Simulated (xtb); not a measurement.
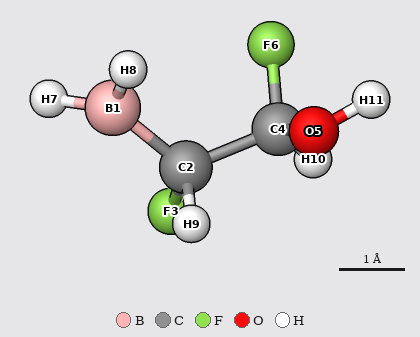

The structure as given in the input (ball-and-stick view, seen at a tilt; atoms are numbered from 1 in the order of the input). Bond lengths as drawn: B–C 1.53 Å, B–H 1.17 Å, C–C 1.55 Å, C–F 1.39 to 1.43 Å, C–H 1.05 to 1.16 Å, C–O 1.37 Å and H–O 1.01 Å.

# Molecular dynamics of C$_{2}$H$_{5}$BF$_{2}$O

The run: molecular dynamics of C$_{2}$H$_{5}$BF$_{2}$O, SMILES BC(F)C(O)F. Method and program: GFN-FF, ALPB solvent woctanol (xtb 6.7.1).

### Input file (mol.sdf)
```

     RDKit          3D

 11 10  0  0  0  0  0  0  0  0999 V2000
   -1.3664   -0.5549   -0.7851 B   0  0  0  0  0  0  0  0  0  0  0  0
    0.0995   -0.1177   -0.7391 C   0  0  1  0  0  0  0  0  0  0  0  0
    0.5038    0.8109   -1.7480 F   0  0  0  0  0  0  0  0  0  0  0  0
    0.6602    0.5013    0.5716 C   0  0  2  0  0  0  0  0  0  0  0  0
    0.9953   -0.5645    1.3565 O   0  0  0  0  0  0  0  0  0  0  0  0
   -0.3419    1.2506    1.1658 F   0  0  0  0  0  0  0  0  0  0  0  0
   -2.1124   -0.1481   -1.5937 H   0  0  0  0  0  0  0  0  0  0  0  0
   -1.6861   -1.2713    0.0887 H   0  0  0  0  0  0  0  0  0  0  0  0
    0.7517   -1.0446   -0.9782 H   0  0  0  0  0  0  0  0  0  0  0  0
    1.4051    1.2154    0.3894 H   0  0  0  0  0  0  0  0  0  0  0  0
    1.2477   -0.1777    2.2598 H   0  0  0  0  0  0  0  0  0  0  0  0
  2  1  1  0
  3  2  1  0
  4  2  1  0
  5  4  1  0
  6  4  1  0
  7  1  1  0
  8  1  1  0
  2  9  1  6
  4 10  1  6
 11  5  1  0
M  END
$$$$
```

### File xtb.inp
```
$md
   temp=298.15
   time=0.2
   step=2
   dump=10
   hmass=4
   shake=1
   sccacc=1
$gbsa
   gbsagrid=tight
$end
```

Command:
```bash
xtb mol.sdf -I xtb.inp --md --alpb woctanol --gff > xtb.out 2> xtb.err
```

### What the program printed
```
* xtb version 6.7.1
   ID    Z sym.   atoms
    1    5 B      1
    2    6 C      2, 4
    3    9 F      3, 6
    4    8 O      5
    5    1 H      7-11

           -------------------------------------------------
          |                Calculation Setup                |
           -------------------------------------------------

          program call               : xtb mol.sdf -I xtb.inp --md --alpb woctanol --gff
          coordinate file            : mol.sdf
          omp threads                :                     1

          ==================== Thresholds ====================
          CN  :   150.00000
          rep :   500.00000
          disp:  2500.00000
          HB1 :   250.00000
          HB2 :   450.00000

          Pauling EN used:
          Z : 1  EN :  2.20
          Z : 5  EN :  2.04
          Z : 6  EN :  2.55
          Z : 8  EN :  3.44
          Z : 9  EN :  3.98
          electric field strengths (au): 0.000

           -------------------------------------------------
          |           Force Field Initialization            |
           -------------------------------------------------

          distances ...
          ----------------------------------------
          generating topology and atomic info file ...
          pair mat ...
          computing topology distances matrix with Floyd-Warshall algo ...
          making topology EEQ charges ...
          #fragments for EEQ constrain: 1
          ----------------------------------------
          generating topology and atomic info file ...
          pair mat ...
          computing topology distances matrix with Floyd-Warshall algo ...
          making topology EEQ charges ...
          #fragments for EEQ constrain: 1
          rings ...
          # BATM   54
          # H in HB   5

  atom   neighbors  erfCN metchar sp-hybrid imet pi  qest     coordinates
    1  B       3    2.76   0.03         2    0    0  -0.011   -2.582122   -1.048609   -1.483624
    2  C       4    3.47   0.00         3    0    0   0.085    0.188028   -0.222421   -1.396697
    3  F       1    0.97   0.00         0    0    0  -0.246    0.952044    1.532379   -3.303241
    4  C       4    3.49   0.00         3    0    0   0.187    1.247597    0.947320    1.080167
    5  O       2    1.91   0.00         3    0    0  -0.403    1.880844   -1.066750    2.563413
    6  F       1    0.98   0.00         0    0    0  -0.244   -0.646097    2.363291    2.203043
    7  H       1    0.96   0.01         0    0    0   0.090   -3.991857   -0.279868   -3.011657
    8  H       1    0.96   0.01         0    0    0   0.090   -3.186267   -2.402409    0.167619
    9  H       1    0.96   0.01         0    0    0   0.091    1.420507   -1.974008   -1.848530
   10  H       1    0.98   0.00         0    0    0   0.088    2.655254    2.296773    0.735859
   11  H       1    0.96   0.01         0    0    0   0.273    2.357811   -0.335804    4.270403

          #atoms :   11
          #bonds :   10
          #angl  :   16
          #tors  :   18
          #nmol  :   1
          #optfrag :   1
           -------------------------------------------------
          |                   G F N - F F                   |
          |          A general generic force-field          |
          |                  Version 1.0.3                  |
           -------------------------------------------------
      * Solvation model:               ALPB
        Solvent                        woctanol
        Parameter file                 internal GFN-FF/ALPB
        Dielectric constant                9.8629E+00
        Reference state                gsolv [1 M gas/solution]
        Free energy shift                  2.5326E-03 Eh       1.5893E+00 kcal/mol
        Temperature                        2.9815E+02 K
        Density                            8.3000E-01 kg/L
        Solvent mass                       1.3023E+02 g/mol
        Interaction kernel             P16
        Born radius scaling (c1)           1.7093E+00
        Born radii integrator          GBOBC
        Born offset                        0.0000E+00 a0       0.0000E+00 AA
        H-bond correction              true
        Ion screening                  false
        Surface tension                    1.0000E-05 Eh       1.5569E+01 dyn/cm
        Grid points                               974 per atom
          Number of HB bonds (bound hydrogen)     78
          Number of HB bonds (unbound hydrogen)   12
          Number of XB bonds                      0

 E+G (total)                   0 d,  0 h,  0 min,  0.001 sec
 distance/D3 list               ...        0 min,  0.000 sec (  0.218%)
 non bonded repulsion           ...        0 min,  0.000 sec (  3.461%)
 dCN                            ...        0 min,  0.000 sec (  1.273%)
 EEQ energy and q               ...        0 min,  0.000 sec (  2.508%)
 D3                             ...        0 min,  0.000 sec (  2.833%)
 EEQ gradient                   ...        0 min,  0.000 sec (  3.916%)
 bonds                          ...        0 min,  0.000 sec (  2.033%)
 bend and torsion               ...        0 min,  0.000 sec (  4.606%)
 bonded ATM                     ...        0 min,  0.000 sec (  1.893%)
 HB/XB (incl list setup)        ...        0 min,  0.000 sec (  3.733%)
 GBSA                           ...        0 min,  0.001 sec ( 75.072%)

         :::::::::::::::::::::::::::::::::::::::::::::::::::::
         ::                     SUMMARY                     ::
         :::::::::::::::::::::::::::::::::::::::::::::::::::::
         :: total energy              -1.341969589291 Eh    ::
         :: total w/o Gsolv           -1.328911438776 Eh    ::
         :: total w/o Gsasa/hb        -1.333572596952 Eh    ::
         :: gradient norm              0.154835001556 Eh/a0 ::
         ::.................................................::
         :: bond energy               -1.299857008154 Eh    ::
         :: angle energy               0.006335726487 Eh    ::
         :: torsion energy             0.001531595090 Eh    ::
         :: repulsion energy           0.069575723482 Eh    ::
         :: electrostat energy        -0.101625311617 Eh    ::
         :: dispersion energy         -0.003958817581 Eh    ::
         :: HB energy                 -0.000000105918 Eh    ::
         :: XB energy                  0.000000000000 Eh    ::
         :: bonded atm energy         -0.000913240565 Eh    ::
         :: external energy            0.000000000000 Eh    ::
         :: -> Gsolv                  -0.013058150514 Eh    ::
         ::    -> Gborn               -0.004661158176 Eh    ::
         ::    -> Gsasa               -0.003815075570 Eh    ::
         ::    -> Ghb                 -0.007114556936 Eh    ::
         ::    -> Gshift               0.002532640167 Eh    ::
         :: add. restraining           0.000000000000 Eh    ::
         :: total charge               0.000000000000 e     ::
         :::::::::::::::::::::::::::::::::::::::::::::::::::::

           -------------------------------------------------
          |                Property Printout                |
           -------------------------------------------------

molecular dipole:
                 x           y           z       tot (Debye)
 q only:       -0.174      -0.919       0.276       2.478

           -------------------------------------------------
          | TOTAL ENERGY               -1.341969589291 Eh   |
          | GRADIENT NORM               0.154835001556 Eh/α |
           -------------------------------------------------
           -------------------------------------------------
          |               Molecular Dynamics                |
           -------------------------------------------------
 trajectories on xtb.trj or xtb.trj.<n>

 MD time /ps        :    0.20
 dt /fs             :    2.00
 SCC accuracy       :    1.00
 temperature /K     :  298.15
 max steps          :   100
 block length (av.) :  2500
 dumpstep(trj) /fs  :   10.00     5
 dumpstep(coords)/fs: 1000.00   500
 H atoms mass (amu) :     4
 # deg. of freedom  :    33
 SHAKE on. # bonds  :           0  all: F
 Berendsen THERMOSTAT on
         time (ps)    <Epot>      Ekin   <T>   T     Etot
      0    0.00      0.00000   0.0368    0.    0.    -1.30515
 average properties
 Epot               :  -1.3270082317844976
 Epot (accurate SCC):  -1.3404460898067996
 Ekin               :   2.2871366304424622E-002
 Etot               :  -1.3041368654800729
 T                  :   437.70988299715538
 normal exit of md()
########################################################################
[WARNING] Runtime exception occurred
-1- gfnff_setup: Could not read topology file.
########################################################################

------------------------------------------------------------------------
------------------------------------------------------------------------
 total:
 *  cpu-time:     0 d,  0 h,  0 min,  0.075 sec
 * ratio c/w:     0.999 speedup
 SCF:
 *  cpu-time:     0 d,  0 h,  0 min,  0.001 sec
 * ratio c/w:     0.999 speedup
 MD:
 *  cpu-time:     0 d,  0 h,  0 min,  0.072 sec
 * ratio c/w:     1.000 speedup
```

### Standard error
```
normal termination of xtb
```

### Trajectory as extended XYZ (Å, eV, eV/Å), 20 frames, from step=0 to step=19
```
11
Properties=species:S:1:pos:R:3 step=0 time_fs=0.0 energy=-36.51685
B    -1.3664   -0.5549   -0.7851
C     0.0995   -0.1177   -0.7391
F     0.5038    0.8109   -1.7480
C     0.6602    0.5013    0.5716
O     0.9953   -0.5645    1.3565
F    -0.3419    1.2506    1.1658
H    -2.1124   -0.1481   -1.5937
H    -1.6861   -1.2713    0.0887
H     0.7517   -1.0446   -0.9782
H     1.4051    1.2154    0.3894
H     1.2477   -0.1777    2.2598
11
Properties=species:S:1:pos:R:3 step=1 time_fs=10.0 energy=-36.27068
B    -1.3533   -0.5068   -0.7530
C     0.1504   -0.0736   -0.8577
F     0.5351    0.7808   -1.6873
C     0.5494    0.4810    0.5313
O     1.0422   -0.5467    1.3893
F    -0.3164    1.2457    1.1215
H    -2.2440   -0.2361   -1.4921
H    -1.5639   -1.3431    0.0922
H     0.5188   -1.0913   -0.8636
H     1.3966    1.3261    0.5086
H     1.2794   -0.2172    2.1993
11
Properties=species:S:1:pos:R:3 step=2 time_fs=20.0 energy=-36.49267
B    -1.3754   -0.4793   -0.7033
C     0.1250   -0.0518   -0.7869
F     0.5997    0.7988   -1.7270
C     0.5523    0.5051    0.5476
O     1.0720   -0.5545    1.3702
F    -0.3679    1.2455    1.0925
H    -2.2935   -0.2924   -1.3905
H    -1.4815   -1.3395    0.0066
H     0.4423   -1.1302   -0.9476
H     1.3505    1.1469    0.4630
H     1.3157   -0.2120    2.3196
11
Properties=species:S:1:pos:R:3 step=3 time_fs=30.0 energy=-36.28986
B    -1.3922   -0.4379   -0.6478
C     0.0967   -0.0378   -0.7571
F     0.6496    0.7972   -1.7809
C     0.5940    0.4487    0.6158
O     1.0950   -0.5453    1.3918
F    -0.4658    1.2562    1.0948
H    -2.3242   -0.2949   -1.3545
H    -1.5042   -1.4434    0.0338
H     0.4868   -0.9988   -1.0689
H     1.5409    1.1008    0.2804
H     1.2751   -0.2550    2.2750
11
Properties=species:S:1:pos:R:3 step=4 time_fs=40.0 energy=-36.19737
B    -1.4295   -0.4603   -0.5480
C     0.1410    0.0499   -0.8685
F     0.6454    0.7546   -1.7696
C     0.5976    0.5443    0.5645
O     1.1050   -0.5806    1.4259
F    -0.4803    1.2224    1.1026
H    -2.2892   -0.2470   -1.3494
H    -1.5685   -1.4403    0.0131
H     0.6053   -0.9425   -1.0985
H     1.4923    1.0024    0.2711
H     1.2405   -0.2497    2.3208
11
Properties=species:S:1:pos:R:3 step=5 time_fs=50.0 energy=-36.49679
B    -1.4024   -0.4354   -0.5171
C     0.1019   -0.0241   -0.8334
F     0.6483    0.7848   -1.8180
C     0.5436    0.4932    0.4982
O     1.0652   -0.5515    1.4045
F    -0.4220    1.1804    1.1053
H    -2.1773   -0.1840   -1.3061
H    -1.6398   -1.4799    0.0387
H     0.6790   -0.9187   -1.0220
H     1.5053    1.1994    0.3760
H     1.1880   -0.2462    2.3836
11
Properties=species:S:1:pos:R:3 step=6 time_fs=60.0 energy=-36.27747
B    -1.3426   -0.4437   -0.4915
C     0.1269   -0.0833   -0.8396
F     0.6051    0.8053   -1.8411
C     0.6053    0.4657    0.5474
O     1.0125   -0.4986    1.3731
F    -0.3601    1.1501    1.1060
H    -2.1224   -0.0806   -1.3273
H    -1.6649   -1.4269    0.0362
H     0.7096   -1.0351   -0.9218
H     1.2565    1.2694    0.4800
H     1.0759   -0.2382    2.2370
11
Properties=species:S:1:pos:R:3 step=7 time_fs=70.0 energy=-36.44686
B    -1.3119   -0.4323   -0.5376
C     0.2744   -0.0814   -0.8606
F     0.5145    0.7648   -1.8055
C     0.5692    0.5164    0.5314
O     1.0199   -0.5579    1.3418
F    -0.3755    1.1438    1.1312
H    -2.0349    0.0102   -1.2919
H    -1.6608   -1.3875    0.0570
H     0.6753   -1.1028   -0.9194
H     1.3775    1.3795    0.4452
H     0.9549   -0.1404    2.2850
11
Properties=species:S:1:pos:R:3 step=8 time_fs=80.0 energy=-36.53267
B    -1.2058   -0.4209   -0.6085
C     0.2795   -0.1073   -0.7663
F     0.4339    0.7302   -1.8052
C     0.6603    0.5716    0.4891
O     1.0472   -0.5613    1.3692
F    -0.4612    1.1674    1.1621
H    -2.0149    0.1352   -1.3017
H    -1.6239   -1.3227    0.0661
H     0.7226   -1.1052   -1.0333
H     1.4660    1.2304    0.3731
H     0.8665   -0.2314    2.2496
11
Properties=species:S:1:pos:R:3 step=9 time_fs=90.0 energy=-36.50999
B    -1.1870   -0.4372   -0.6897
C     0.2432   -0.1174   -0.7860
F     0.3577    0.6942   -1.8109
C     0.6472    0.5205    0.6229
O     1.0763   -0.4946    1.3849
F    -0.4682    1.1716    1.1317
H    -1.9252    0.2295   -1.2688
H    -1.5413   -1.1970    0.0508
H     0.8214   -0.9986   -1.0570
H     1.6184    1.1633    0.3117
H     0.8198   -0.3785    2.3024
11
Properties=species:S:1:pos:R:3 step=10 time_fs=100.0 energy=-36.62860
B    -1.2418   -0.4815   -0.7896
C     0.2632   -0.0993   -0.7817
F     0.2951    0.6964   -1.8298
C     0.6069    0.5246    0.5905
O     1.1443   -0.4772    1.4562
F    -0.4068    1.1680    1.0815
H    -1.8926    0.3752   -1.2551
H    -1.5315   -1.1774    0.1523
H     0.9607   -0.9337   -0.9981
H     1.4652    1.0689    0.4333
H     0.7337   -0.5249    2.4043
11
Properties=species:S:1:pos:R:3 step=11 time_fs=110.0 energy=-36.33877
B    -1.2927   -0.5620   -0.8438
C     0.2718   -0.1397   -0.7857
F     0.2533    0.7372   -1.8519
C     0.6010    0.4253    0.5349
O     1.1877   -0.4996    1.5688
F    -0.3683    1.1957    1.0494
H    -1.9016    0.4672   -1.2140
H    -1.5666   -1.0887    0.1705
H     1.0579   -0.8808   -0.9255
H     1.4360    1.2803    0.5189
H     0.6810   -0.5682    2.3192
11
Properties=species:S:1:pos:R:3 step=12 time_fs=120.0 energy=-36.20088
B    -1.2997   -0.5768   -0.8861
C     0.2417   -0.1913   -0.8670
F     0.2328    0.7594   -1.8233
C     0.6939    0.4526    0.6411
O     1.2168   -0.4940    1.5819
F    -0.3531    1.2003    1.0184
H    -1.8498    0.3466   -1.0854
H    -1.6596   -0.9761    0.1414
H     1.1104   -0.8907   -0.9890
H     1.3266    1.2687    0.4725
H     0.5187   -0.5755    2.3282
11
Properties=species:S:1:pos:R:3 step=13 time_fs=130.0 energy=-36.66141
B    -1.2226   -0.6343   -0.8817
C     0.2924   -0.1813   -0.7998
F     0.2336    0.7613   -1.7646
C     0.6625    0.4726    0.5821
O     1.1822   -0.4500    1.5899
F    -0.3565    1.1679    1.0163
H    -1.9443    0.3854   -1.0428
H    -1.7694   -0.9208    0.1339
H     1.0269   -0.9030   -1.1828
H     1.5320    1.2481    0.3755
H     0.4851   -0.6030    2.2466
11
Properties=species:S:1:pos:R:3 step=14 time_fs=140.0 energy=-36.37297
B    -1.2030   -0.6121   -0.8278
C     0.3315   -0.1455   -0.7555
F     0.2452    0.7647   -1.6885
C     0.7171    0.4918    0.4881
O     1.1221   -0.3830    1.5479
F    -0.3742    1.1436    1.0252
H    -1.8990    0.2626   -1.0623
H    -1.8054   -0.9418    0.1153
H     0.9205   -0.9372   -1.2720
H     1.5875    1.0515    0.3335
H     0.4627   -0.6218    2.1841
11
Properties=species:S:1:pos:R:3 step=15 time_fs=150.0 energy=-36.42966
B    -1.1876   -0.5992   -0.7333
C     0.2696   -0.1929   -0.8266
F     0.2627    0.8187   -1.6519
C     0.7058    0.4815    0.5739
O     1.1249   -0.3670    1.4883
F    -0.3609    1.1417    1.0010
H    -1.8742    0.2306   -1.2120
H    -1.7666   -1.0592    0.1675
H     0.9032   -1.0147   -1.1682
H     1.6936    1.0861    0.2809
H     0.3307   -0.6027    2.1098
11
Properties=species:S:1:pos:R:3 step=16 time_fs=160.0 energy=-36.53345
B    -1.2494   -0.5955   -0.6664
C     0.2471   -0.2028   -0.7818
F     0.2889    0.8836   -1.6662
C     0.7076    0.4878    0.5000
O     1.1350   -0.4531    1.5181
F    -0.3390    1.1798    0.9734
H    -1.8563    0.1939   -1.3645
H    -1.6680   -1.2094    0.2749
H     0.9194   -1.0622   -1.0433
H     1.5100    1.1377    0.3372
H     0.3418   -0.5640    1.9603
11
Properties=species:S:1:pos:R:3 step=17 time_fs=170.0 energy=-36.44790
B    -1.3219   -0.5755   -0.6241
C     0.2604   -0.1110   -0.7751
F     0.3156    0.8695   -1.6755
C     0.6765    0.4313    0.5049
O     1.1331   -0.5095    1.4923
F    -0.3083    1.2296    0.9466
H    -1.8568    0.0416   -1.4201
H    -1.5523   -1.2866    0.2950
H     0.8851   -0.9836   -0.9595
H     1.4592    1.2925    0.3321
H     0.2960   -0.6723    2.0421
11
Properties=species:S:1:pos:R:3 step=18 time_fs=180.0 energy=-36.64305
B    -1.2463   -0.5463   -0.5901
C     0.1913   -0.0781   -0.7790
F     0.3479    0.8336   -1.7060
C     0.6812    0.5255    0.5976
O     1.0658   -0.5394    1.4487
F    -0.2928    1.2679    0.9468
H    -2.0122   -0.1062   -1.4780
H    -1.5014   -1.3257    0.2586
H     0.8775   -0.9034   -1.0225
H     1.4610    1.2035    0.3413
H     0.4373   -0.8287    2.1498
11
Properties=species:S:1:pos:R:3 step=19 time_fs=190.0 energy=-36.59057
B    -1.2332   -0.5052   -0.6211
C     0.2039   -0.0617   -0.7380
F     0.3725    0.8129   -1.7559
C     0.6568    0.5405    0.5535
O     1.0320   -0.5767    1.4336
F    -0.3378    1.3463    1.0190
H    -2.0670   -0.3548   -1.3520
H    -1.4760   -1.3293    0.1764
H     0.8486   -0.8682   -1.1061
H     1.6626    1.1264    0.4030
H     0.5266   -0.8649    2.1756
```

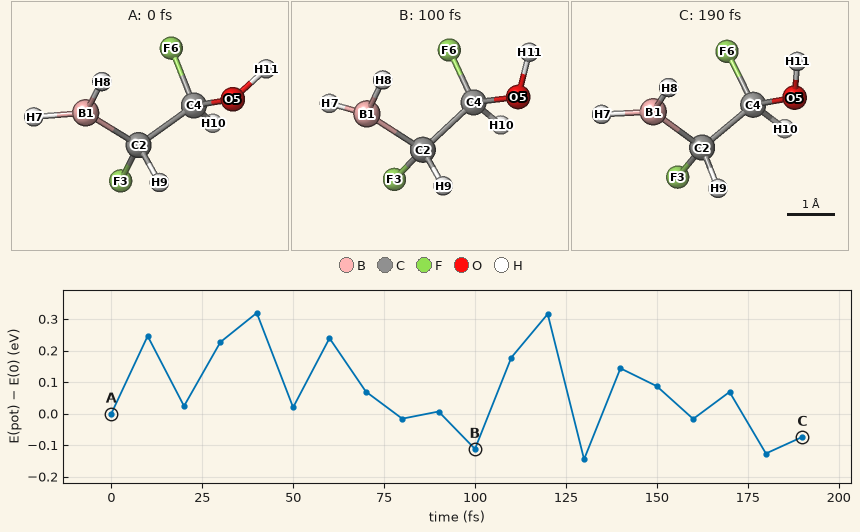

Frames of the molecular dynamics (ball-and-stick, seen at a tilt) above the curves, on which the letters mark them. The trajectory kept here has 20 frames over 190 fs. The potential energy ends 0.074 eV below its first value. After an unweighted best fit of the last frame on the first, the root-mean-square displacement is 0.34 Å, and H11 has moved furthest (0.88 Å).

### Results in brief

- outcome: finished
- trajectory: 20 frames kept, 190 fs
- potential energy (first step): −1.341970 hartree
- dispersion energy (first step): −0.003959 hartree
- solvation energy (first step): −0.013058 hartree
- hardware: 1 thread of Intel Xeon @ 2.50GHz (Skylake/Cascade Lake), 176 GiB of memory available, shared host
- peak memory: 0.071 GiB

### Notes

So short a trajectory is not equilibrated.
